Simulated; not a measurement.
**Single-point calculation, with input and output: La**

The run: single-point calculation of La (P6₃/mmc, 4 atoms in the cell). Method and program: DFT PBEsol, scalar-relativistic, plane waves, PAW, no spin polarisation.

The structure was built on a prototype by a generator; it need not be a known phase. Figures and captions count atoms from 1; the log counts them from 0 in places.

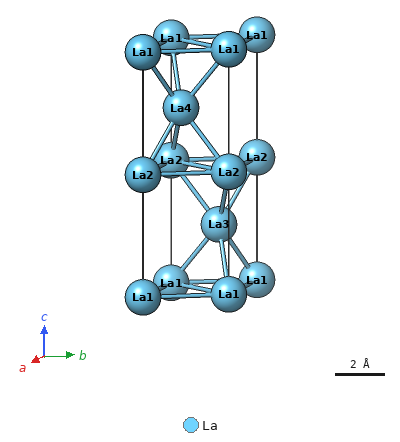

*The structure as given in the input (ball-and-stick view of the cell of the calculation, seen slightly off an axis; atoms are numbered from 1 in the order of the input).*

Input:
```yaml
crystal:
  lattice:
    - [3.6247, 0.0, 0.0]
    - [-1.81235, 3.1390822811, 0.0]
    - [0.0, 0.0, 10.3055]
  atoms:
    - { symbol: La, position: [0.0, 0.0, 0.0] }
    - { symbol: La, position: [0.0, 0.0, 0.5] }
    - { symbol: La, position: [0.3333333333, 0.6666666667, 0.25] }
    - { symbol: La, position: [0.6666666667, 0.3333333333, 0.75] }
basis:
  ecutwfc: 420
kpoints:
  mp_grid: { grid: [12, 12, 4] }
hamiltonian:
  xc: pbesol
scf:
  occupations: { method: gaussian, width: 0.15 }
output:
  forces: true
  stress: true
  eigenvalues: true
```

Command:
```bash
dft run input.yaml --threads 4 --pin off --max-ram 10240MiB --backend cpu --events-out ev --progress --plain --runs-dir out
```

Output:
```
Engine: dft, x86_64-unknown-linux-gnu
Pseudopotentials: kind: paw
Pseudopotential: La, paw, valence charge 11, recommended cutoff 420 eV (normal), La.paw
Functional definition: PBEsol
  exchange = pbesol_x
  correlation = pbesol_c
Crystal: 4 atoms, lattice volume = 117.258 Å³
Basis set: ecut = 420 eV, 2255 PW (Γ), exchange–correlation on 50×50×144 points (8 copies of the dense FFT grid, shifted against one another)
Bands: 27, of which v1, the nominal top of the filled ones, is band 22 counted from 1 (21 counted from 0)
Symmetry: 24 space group operations
Space group: P63/mmc (ITA 194), of the structure as read, at distance tolerance 4.9e-5 Å
k-points: 57 of 576
Non-local potential: La, projectors of the file, l = 0: 3, l = 1: 2, l = 2: 2, l = 3: 3
PAW form: soft (Blöchl's): semilocal exchange-correlation on the pseudo side does not see the compensation charge
PAW frozen core: La, regenerated for the run's functional, and the local potential with it (the file was generated under x = pbe(κ = 0.804, μ = 0.2195149727645171), c = pbe(β = 0.06672455060314922))
PAW one-centre angular grid: La, 590 points (default); XC on 64 Gauss nodes
Initial density: superposition of atomic densities (neutral atoms: chi_scale 0, normalization atom), corrected by the library's trained network
Initial wavefunctions: pseudopotential atomic-orbital guess
Functional: x = pbesol(κ = 0.804, μ = 0.12345679012345678), c = pbesol(β = 0.046)
SCF iter   1: F=—  HF=-24644.614371 eV  |F-HF|=—  |Δ(HF+E_count)|=         —  Δρ=5.57e-3  dr2=3.55e-2  ethr=1.77e-3  ⟨swp⟩=4.6  Hψ=7070  notcnv=0
preconditioner: auto → Kerker (q_TF=auto, 2.317 Å⁻¹)  [metal: Δε(μ)=0.003 eV  Ē_g=11.953 eV  σ=0.150 eV  W_gap=0.01  n_scr=24 (ndim 8)  ℏωp=20.6 eV  f_vac=0.000  D(μ)=4.79/eV (n_scr^D=50)]
SCF iter   2: F=—  HF=-24644.609609 eV  |F-HF|=—  |Δ(HF+E_count)|=   4.76e-3  Δρ=3.42e-3  dr2=1.38e-2  ethr=8.06e-5  ⟨swp⟩=1.9  Hψ=2469  notcnv=0  defer=1
SCF iter   3: F=—  HF=-24644.606738 eV  |F-HF|=—  |Δ(HF+E_count)|=   2.87e-3  Δρ=5.20e-4  dr2=2.79e-4  ethr=3.15e-5  ⟨swp⟩=3.0  Hψ=2855  notcnv=0  defer=1
SCF iter   4: F=—  HF=-24644.606708 eV  |F-HF|=—  |Δ(HF+E_count)|=   3.06e-5  Δρ=1.32e-4  dr2=1.87e-5  ethr=6.33e-7  ⟨swp⟩=2.5  Hψ=2797  notcnv=0  defer=1
SCF iter   5: F=—  HF=-24644.606719 eV  |F-HF|=—  |Δ(HF+E_count)|=   1.19e-5  Δρ=3.75e-5  dr2=1.12e-6  ethr=4.25e-8  ⟨swp⟩=2.6  Hψ=2888  notcnv=0  defer=2
SCF iter   6: F=-24644.606720 eV  HF=-24644.606720 eV  |F-HF|=5.07e-8  |Δ(HF+E_count)|=   1.79e-7  Δρ=7.21e-6  dr2=9.33e-8  ethr=2.27e-10  ⟨swp⟩=10.8  Hψ=7903  notcnv=0
SCF 1 converged in 6 iterations: F = -24644.606720 eV  dr2 = 9.33e-8
  greatest PAW one-centre occupation: 0.973 electrons in one spin orbital (limit 2), on the La atom at site 3 (counted from 0), in its partial waves of l = 0
SCF converged after 6 iterations
Free energy (F): -24644.606720 eV
Harris-Foulkes:  -24644.606720 eV  (|F-HF|=5.07e-8)
Internal energy: -24644.552173 eV  (E = F + TS)
E sigma→0 (E₀):  -24644.579446 eV
Entropy (-TS):   -0.054547 eV (-13.637 meV/atom)
Fermi energy:    14.255244 eV
--- Per-component energies (eV) ---
  E_band       = -31.019644
  E_kinetic    = 791.490113
  E_local      = -1030.882944  (includes V_loc(G=0)·N_el)
  E_nonlocal   = 387.200352
  E_hartree    = 339.268447
  E_xc         = -561.338794
  E_vxc        = -599.785386  (∫ρ·V_xc dr)
  E_paw        = -21314.203357  (= ΣΔE_a)
  E_vpaw       = -257.573668  (= ΣTr[D̂ρ^β])
  E_aug_tail   = -0.000001  (compensation charges beyond the density's cutoff)
  E_ewald      = -3256.764027
  E_core_change = 0.678038  (= ΣΔE_core)
  E_smearing   = -0.054547  (= −TS)
  E_closure    = -0.000000  (closes the sum)
  Σ components = -24644.606720   (vs F -24644.606720, Δ=0.00e0)
--- Forces (eV/Å), atoms counted from 1 ---
  atom   1  La     0.00000000    -0.00000000     0.00000000
  atom   2  La    -0.00000000    -0.00000000     0.00000000
  atom   3  La    -0.00000000    -0.00000000     0.00000000
  atom   4  La     0.00000000     0.00000000     0.00000000
  max |Σ_I F_I| component: 3.47e-18 eV/Å
--- Stress (GPa, compression-positive) ---
        2.449495      -0.000000       0.000000
        0.000000       2.449495       0.000000
        0.000000       0.000000      11.333307
  P = ⅓ Tr σ = 5.4108 GPa (54.108 kbar)
--- Band table (eV; the first three rows and the last of 57) ---
  k-point 0: bands = ["-18.5023", "-18.1521", "-18.1517", "-17.7646", "-3.5712", "-2.1474", "-2.1283", "-1.4564", "-1.4564", "-1.1616", "-1.1616", "-1.1577", "-1.1577", "-0.8397", "-0.8397", "-0.4208", "11.3925", "11.8355", "12.6577", "12.7502", "14.9482", "14.9482", "14.9560", "14.9560", "15.1201", "15.4856", "15.5592"]
  k-point 1: bands = ["-18.4768", "-18.2899", "-18.0086", "-17.7956", "-3.4679", "-2.7086", "-1.5280", "-1.4345", "-1.4345", "-1.2757", "-1.2757", "-1.0402", "-1.0402", "-0.8649", "-0.8649", "-0.5683", "11.5842", "11.9143", "12.4447", "12.5937", "15.0071", "15.0071", "15.0288", "15.0288", "15.0339", "15.4234", "15.4234"]
  k-point 2: bands = ["-18.4030", "-18.4030", "-17.8825", "-17.8825", "-3.1693", "-3.1693", "-1.3716", "-1.3716", "-1.3716", "-1.3716", "-0.9697", "-0.9697", "-0.9361", "-0.9361", "-0.9361", "-0.9361", "12.0757", "12.0757", "12.1372", "12.1372", "15.1421", "15.1421", "15.1421", "15.1421", "15.1753", "15.1753", "15.2907"]
  k-point 56: bands = ["-17.9180", "-17.9180", "-17.9176", "-17.9176", "-2.9662", "-2.9662", "-2.8307", "-2.8307", "-2.2155", "-2.2155", "-2.1463", "-2.1463", "-1.2352", "-1.2352", "-1.1013", "-1.1013", "12.6460", "12.6460", "13.9596", "13.9596", "14.2659", "14.2659", "14.3607", "14.3607", "15.4663", "15.4663", "15.5364"]
```

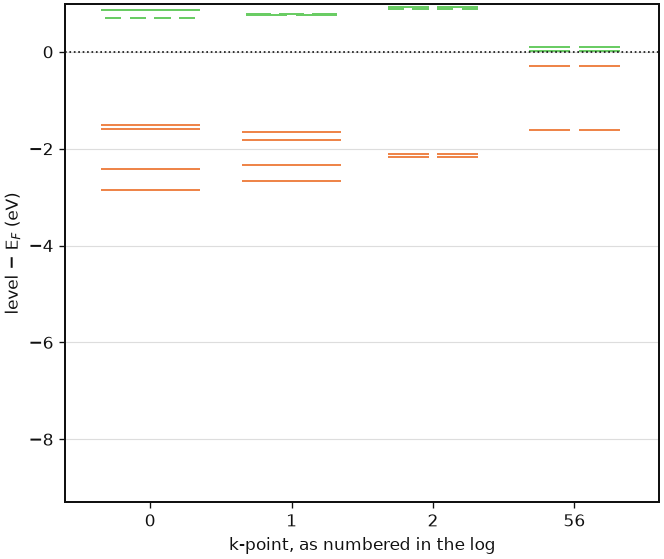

*Kohn–Sham levels near the Fermi level (dotted) at the few k-points that the log prints; levels within 0.02 eV of each other stand side by side.*

The system is metallic on the full mesh.

Summary:

```csv
quantity,value
outcome,converged
space group (tolerance 0.01 Å),P6₃/mmc (194)
electrons treated,44
free energy,−24644.6067 eV
Fermi energy,14.255 eV
gap on the k-point mesh,none (metallic)
pressure,5.41 GPa
largest force (length of the vector),under 0.001 eV/Å
hardware,"4 threads of Intel Xeon @ 2.70GHz, 189 GiB of memory available, shared host"
wall time,3.8 s (CPU time 14 s)
peak memory,0.55 GiB
```
